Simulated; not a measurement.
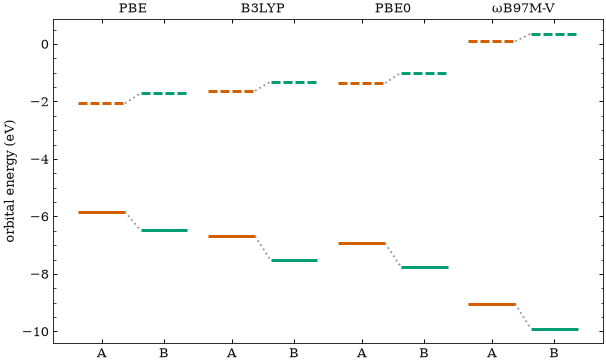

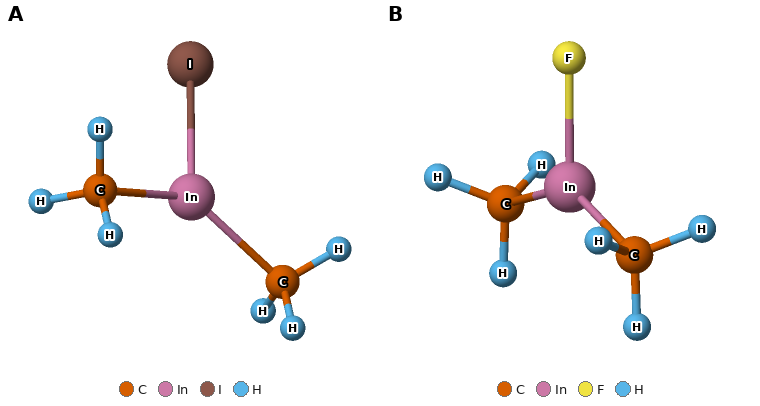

One change: A, C₂H₆IIn (SMILES [CH3][In]([CH3])[I]), becomes B, C₂H₆FIn (SMILES [CH3][In]([CH3])[F]). I on In is replaced by F. HOMO (solid) and LUMO (dashed) computed in def2-TZVPP at PBE0-D4/def2-TZVP geometries, both minima by their frequencies, gas phase. Empty levels above zero depend strongly on the basis.

What does the change do to HOMO and LUMO?

Answer. PBE: the HOMO falls by 0.66 eV, the LUMO rises by 0.35 eV, and the separation goes from 3.76 to 4.77 eV. B3LYP: the HOMO falls by 0.84 eV, the LUMO rises by 0.32 eV, and the separation goes from 5.05 to 6.21 eV. PBE0: the HOMO falls by 0.82 eV, the LUMO rises by 0.36 eV, and the separation goes from 5.56 to 6.75 eV. ωB97M-V: the HOMO falls by 0.87 eV, the LUMO rises by 0.27 eV, and the separation goes from 9.12 to 10.26 eV.

Do the functionals agree on the effect?

Answer. They agree on the direction for both levels; the HOMO shift lies between −0.87 and −0.66 eV and the LUMO shift between 0.27 and 0.36 eV, while the separations themselves differ by up to 5.5 eV between functionals.

Known limits of this run: core potentials past krypton; spin-orbit coupling is left out, and with In and I it can shift these values.
